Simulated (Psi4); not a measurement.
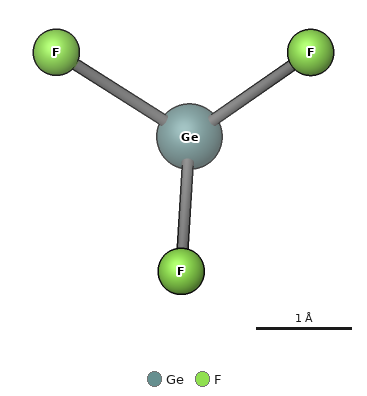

Figure 1. The structure (ball-and-stick view, seen at a tilt). Sticks mark near contacts. Bond lengths as drawn: F–Ge 1.81 Å.

**Run report: GeF3 (charge −1), single-point calculation**

- system: GeF3, charge −1, SMILES [F][Ge-]([F])[F]
- method: MP2/cc-pVTZ, RHF (Psi4 1.11)

The geometry was optimised with wB97X-D/6-31G**.

The input (calc.inp)
```
memory 1600 mb

molecule m {
  -1 1
  Ge
  F 1 R2
  F 1 R3 2 A3
  F 1 R4 3 A4 2 D4

  R2 = 1.810291
  R3 = 1.810159
  A3 = 95.7203
  R4 = 1.810524
  A4 = 95.67615
  D4 = -96.30007
}

set {
  basis cc-pVTZ
  freeze_core true
}

E = energy("mp2")
print_variables()
```

Hardware: 1 thread of Intel Xeon (Sapphire Rapids), 64 GiB of memory available, shared host.

Command:
```bash
psi4 -i calc.inp -o calc.out -n 1
```

Output
```
Psi4 1.11 release

    SCF Algorithm Type (re)set to DF.

   => Loading Basis Set <=

    Name: CC-PVTZ
    Role: ORBITAL
    Keyword: BASIS

         ---------------------------------------------------------
                                   SCF
                              RHF Reference
                        1 Threads,   1525 MiB Core
         ---------------------------------------------------------

  ==> Geometry <==

    Molecular point group: c1
    Full point group: C1

    Geometry (in Angstrom), charge = -1, multiplicity = 1:

       Center              X                  Y                   Z               Mass
    ------------   -----------------  -----------------  -----------------  -----------------
         GE          -0.259873491394    -0.232662875896    -0.210566593546    73.921177761000
         F           -0.259873491394    -0.232662875896     1.599724406454    18.998403162730
         F           -0.259873491394     1.568482108526    -0.390989292712    18.998403162730
         F            1.530892729520    -0.430547686378    -0.389438330810    18.998403162730

  Running in c1 symmetry.

  Rotational constants: A =      0.17452  B =      0.17442  C =      0.12317 [cm^-1]
  Rotational constants: A =   5231.94264  B =   5229.06417  C =   3692.41282 [MHz]
  Nuclear repulsion =  300.464912023046281

  Charge       = -1
  Multiplicity = 1
  Electrons    = 60
  Nalpha       = 30
  Nbeta        = 30

  ==> Algorithm <==

  SCF Algorithm Type is DF.
  DIIS enabled.
  MOM disabled.
  Fractional occupation disabled.
  Guess Type is SAD.
  Energy threshold   = 1.00e-08
  Density threshold  = 1.00e-08
  Integral threshold = 1.00e-12

  ==> Primary Basis <==

  Basis Set: CC-PVTZ
    Blend: CC-PVTZ
    Number of shells: 45
    Number of basis functions: 133
    Number of Cartesian functions: 154
    Spherical Harmonics?: true
    Max angular momentum: 3

   => Loading Basis Set <=

    Name: (CC-PVTZ AUX)
    Role: JKFIT
    Keyword: DF_BASIS_SCF

  ==> Integral Setup <==

  DFHelper Memory: AOs need 0.062 GiB; user supplied 1.118 GiB.
  SCF_SUBTYPE=INCORE selected. In-core MEM_DF algorithm will be used.
  Using in-core AOs.

  ==> MemDFJK: Density-Fitted J/K Matrices <==

    J tasked:                   Yes
    K tasked:                   Yes
    wK tasked:                   No
    Memory [MiB]:              1144
    Algorithm:                 Core
    Schwarz Cutoff:           1E-12
    Mask sparsity (%):       2.7136
    Fitting Condition:        1E-10

   => Auxiliary Basis Set <=

  Basis Set: (CC-PVTZ AUX)
    Blend: CC-PVTZ-JKFIT
    Number of shells: 126
    Number of basis functions: 444
    Number of Cartesian functions: 557
    Spherical Harmonics?: true
    Max angular momentum: 4

  Minimum eigenvalue in the overlap matrix is 4.1448136649E-03.
  Reciprocal condition number of the overlap matrix is 1.1185398341E-03.
    Using symmetric orthogonalization.

  ==> Pre-Iterations <==

  SCF Guess: Superposition of Atomic Densities via on-the-fly atomic UHF (no occupation information).

   -------------------------
    Irrep   Nso     Nmo
   -------------------------
     A        133     133
   -------------------------
    Total     133     133
   -------------------------

  ==> Iterations <==

                           Total Energy        Delta E     RMS |[F,P]|

   @DF-RHF iter SAD: -2368.71409028710741   -2.36871e+03   0.00000e+00
   @DF-RHF iter   1: -2373.22075315952952   -4.50666e+00   1.35729e-02 DIIS/ADIIS
   @DF-RHF iter   2: -2373.80780643965045   -5.87053e-01   8.21468e-03 DIIS/ADIIS
   @DF-RHF iter   3: -2374.00842058840726   -2.00614e-01   5.11836e-04 DIIS/ADIIS
   @DF-RHF iter   4: -2374.01029385061747   -1.87326e-03   1.65181e-04 DIIS/ADIIS
   @DF-RHF iter   5: -2374.01046577013631   -1.71920e-04   4.82754e-05 DIIS
   @DF-RHF iter   6: -2374.01048829298998   -2.25229e-05   7.56446e-06 DIIS
   @DF-RHF iter   7: -2374.01048925308442   -9.60094e-07   1.31659e-06 DIIS
   @DF-RHF iter   8: -2374.01048928659065   -3.35062e-08   2.98163e-07 DIIS
   @DF-RHF iter   9: -2374.01048928908449   -2.49383e-09   7.05003e-08 DIIS
   @DF-RHF iter  10: -2374.01048928920682   -1.22327e-10   1.11874e-08 DIIS
   @DF-RHF iter  11: -2374.01048928921136   -4.54747e-12   2.72571e-09 DIIS
  Energy and wave function converged.

  ==> Post-Iterations <==

    Orbital Energies [Eh]
    ---------------------

    Doubly Occupied:

       1A   -405.040052     2A    -51.942450     3A    -46.029447
       4A    -46.029446     5A    -46.028449     6A    -26.030133
       7A    -26.030096     8A    -26.030006     9A     -6.991308
      10A     -4.965560    11A     -4.965558    12A     -4.961591
      13A     -1.454678    14A     -1.454660    15A     -1.439558
      16A     -1.439557    17A     -1.435759    18A     -1.325474
      19A     -1.293305    20A     -1.293216    21A     -0.533275
      22A     -0.436233    23A     -0.436176    24A     -0.422684
      25A     -0.402699    26A     -0.402654    27A     -0.377828
      28A     -0.377759    29A     -0.375003    30A     -0.153520

    Virtual:

      31A      0.315146    32A      0.315218    33A      0.377879
      34A      0.463121    35A      0.558552    36A      0.558638
      37A      0.629073    38A      0.679767    39A      0.679891
      40A      0.679906    41A      0.744126    42A      0.744254
      43A      1.131494    44A      1.165316    45A      1.165325
      46A      1.264519    47A      1.264637    48A      1.303360
      49A      1.336816    50A      1.369760    51A      1.369840
      52A      1.396860    53A      1.455414    54A      1.455434
      55A      1.483195    56A      1.584021    57A      1.606204
      58A      1.606255    59A      1.631519    60A      1.631591
      61A      1.707111    62A      1.726662    63A      1.726789
      64A      1.926210    65A      1.999309    66A      1.999459
      67A      2.051043    68A      2.363752    69A      2.364031
      70A      2.505684    71A      2.505818    72A      2.505895
      73A      2.614972    74A      2.615070    75A      2.639630
      76A      2.700576    77A      2.805812    78A      2.806171
      79A      2.827392    80A      2.996169    81A      3.070566
      82A      3.071004    83A      3.436513    84A      3.436543
      85A      3.829564    86A      5.391411    87A      5.391486
      88A      5.414579    89A      5.427224    90A      5.433647
      91A      5.433766    92A      5.558607    93A      5.713683
      94A      5.713724    95A      7.625409    96A      7.631451
      97A      7.631532    98A      7.636757    99A      7.636775
     100A      7.649206   101A      7.649283   102A      7.650045
     103A      7.650622   104A      7.650879   105A      7.650959
     106A      7.651423   107A      7.657794   108A      7.657851
     109A      7.672858   110A      7.683398   111A      7.694128
     112A      7.702444   113A      7.702495   114A      7.720384
     115A      7.720398   116A      9.127623   117A      9.127698
     118A      9.130553   119A      9.157463   120A      9.157474
     121A      9.185123   122A      9.275513   123A      9.275673
     124A      9.288136   125A      9.360171   126A      9.421539
     127A      9.421770   128A      9.491024   129A      9.508793
     130A      9.508920   131A     11.896552   132A     11.896951
     133A     12.132938

    Final Occupation by Irrep:
              A
    DOCC [    30 ]
    NA   [    30 ]
    NB   [    30 ]

  @DF-RHF Final Energy: -2374.01048928921136

   => Energetics <=

    Nuclear Repulsion Energy =            300.4649120230462813
    One-Electron Energy =               -3928.7545328049518503
    Two-Electron Energy =                1254.2791314926946598
    Total Energy =                      -2374.0104892892113639

Computation Completed

Properties will be evaluated at   0.000000,   0.000000,   0.000000 [a0]

Properties computed using the SCF density matrix

 Multipole Moments:

 ------------------------------------------------------------------------------------
     Multipole            Electronic (a.u.)      Nuclear  (a.u.)        Total (a.u.)
 ------------------------------------------------------------------------------------

 L = 1.  Multiply by 2.5417464519 to convert [e a0] to [Debye]
 Dipole X            :         -1.9146764            1.4822256           -0.4324508
 Dipole Y            :         -1.7129679            1.3270259           -0.3859419
 Dipole Z            :         -1.5506438            1.2009966           -0.3496471
 Magnitude           :                                                    0.6769180

 ------------------------------------------------------------------------------------

	total time  =          3 seconds =       0.05 minutes

  //>>>>>>>>>>>>>>>>>>>>>>>>>>>>>>>>>>>//
  //               DFMP2               //
  //<<<<<<<<<<<<<<<<<<<<<<<<<<<<<<<<<<<//

   => Loading Basis Set <=

    Name: (CC-PVTZ AUX)
    Role: RIFIT
    Keyword: DF_BASIS_MP2

	 --------------------------------------------------------
	                          DF-MP2
	      2nd-Order Density-Fitted Moller-Plesset Theory
	              RMP2 Wavefunction,   1 Threads

	 --------------------------------------------------------

   => Auxiliary Basis Set <=

  Basis Set: (CC-PVTZ AUX)
    Blend: CC-PVTZ-RI
    Number of shells: 107
    Number of basis functions: 409
    Number of Cartesian functions: 529
    Spherical Harmonics?: true
    Max angular momentum: 5

	 --------------------------------------------------------
	                 NBF =   133, NAUX =   409
	 --------------------------------------------------------
	   CLASS    FOCC     OCC    AOCC    AVIR     VIR    FVIR
	   PAIRS      12      30      18     103     103       0
	 --------------------------------------------------------

	-----------------------------------------------------------
	 ==================> DF-MP2 Energies <====================
	-----------------------------------------------------------
	 Reference Energy          =   -2374.0104892892113639 [Eh]
	 Singles Energy            =      -0.0000000000000000 [Eh]
	 Same-Spin Energy          =      -0.2582673595712679 [Eh]
	 Opposite-Spin Energy      =      -0.6915381637709854 [Eh]
	 Correlation Energy        =      -0.9498055233422533 [Eh]
	 Total Energy              =   -2374.9602948125534567 [Eh]
	-----------------------------------------------------------
	 ================> DF-SCS-MP2 Energies <==================
	-----------------------------------------------------------
	 SCS Same-Spin Scale       =       0.3333333333333333 [-]
	 SCS Opposite-Spin Scale   =       1.2000000000000000 [-]
	 SCS Same-Spin Energy      =      -0.0860891198570893 [Eh]
	 SCS Opposite-Spin Energy  =      -0.8298457965251825 [Eh]
	 SCS Correlation Energy    =      -0.9159349163822719 [Eh]
	 SCS Total Energy          =   -2374.9264242055937757 [Eh]
	-----------------------------------------------------------

	total time  =          1 seconds =       0.02 minutes

  Variable Map:
  ----------------------------------------------------------------------------
  "CURRENT CORRELATION ENERGY"           =>      -0.949805523342
  "CURRENT ENERGY"                       =>   -2374.960294812553
  "CURRENT REFERENCE ENERGY"             =>   -2374.010489289211
  "CUSTOM SCS-MP2 CORRELATION ENERGY"    =>      -0.915934916382
  "CUSTOM SCS-MP2 TOTAL ENERGY"          =>   -2374.926424205594
  "DD SOLVATION ENERGY"                  =>       0.000000000000
  "HF KINETIC ENERGY"                    =>    2374.026123215748
  "HF POTENTIAL ENERGY"                  =>   -4748.036612504960
  "HF TOTAL ENERGY"                      =>   -2374.010489289211
  "HF VIRIAL RATIO"                      =>       1.999993414594
  "MP2 CORRELATION ENERGY"               =>      -0.949805523342
  "MP2 DOUBLES ENERGY"                   =>      -0.949805523342
  "MP2 OPPOSITE-SPIN CORRELATION ENERGY" =>      -0.691538163771
  "MP2 SAME-SPIN CORRELATION ENERGY"     =>      -0.258267359571
  "MP2 SINGLES ENERGY"                   =>      -0.000000000000
  "MP2 TOTAL ENERGY"                     =>   -2374.960294812553
  "NUCLEAR REPULSION ENERGY"             =>     300.464912023046
  "ONE-ELECTRON ENERGY"                  =>   -3928.754532804952
  "PCM POLARIZATION ENERGY"              =>       0.000000000000
  "PE ENERGY"                            =>       0.000000000000
  "SCF ITERATION ENERGY"                 =>   -2374.010489289211
  "SCF ITERATIONS"                       =>      11.000000000000
  "SCF TOTAL ENERGY"                     =>   -2374.010489289211
  "SCS-MP2 CORRELATION ENERGY"           =>      -0.915934916382
  "SCS-MP2 TOTAL ENERGY"                 =>   -2374.926424205594
  "TWO-ELECTRON ENERGY"                  =>    1254.279131492695

  Array Variable Map:
  ----------------------------------------------------------------------------
  "CURRENT DIPOLE"                       =>      -0.432450815061 ... -0.349647126612 1 by 3
  "SCF DIPOLE"                           =>      -0.432450815061 ... -0.349647126612 1 by 3
  "SCF TOTAL ENERGIES"                   =>   -2368.714090287107 ... -2374.010489289211 1 by 12

    Psi4 run time: 0:00:04.50
```

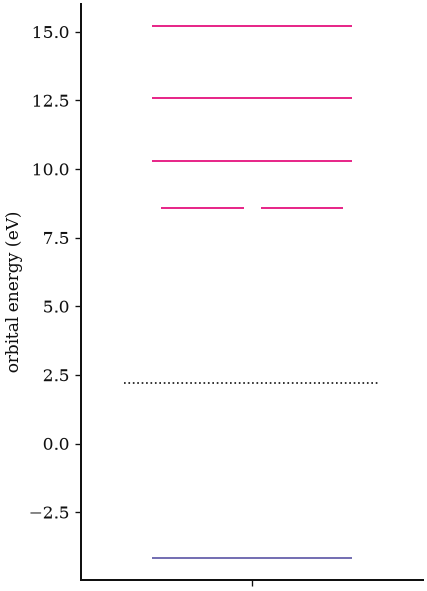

Figure 2. Orbital energies near the frontier (SCF reference); the dotted line parts filled from empty levels, and levels within 0.02 eV of each other stand side by side. Highest filled −4.18 eV, lowest empty 8.58 eV, 12.76 eV apart.

Summary

```json
{"quantity": "outcome", "value": "converged"}
{"quantity": "total energy", "value": "−2374.960295 hartree"}
{"quantity": "SCF energy", "value": "−2374.010489 hartree"}
{"quantity": "MP2 energy", "value": "−2374.960295 hartree"}
{"quantity": "correlation energy", "value": "−0.949806 hartree"}
{"quantity": "basis functions", "value": "133"}
{"quantity": "HOMO of the SCF reference", "value": "−4.18 eV"}
{"quantity": "LUMO of the SCF reference", "value": "8.58 eV"}
{"quantity": "wall time", "value": "5.7 s"}
{"quantity": "peak memory", "value": "0.64 GiB"}
```
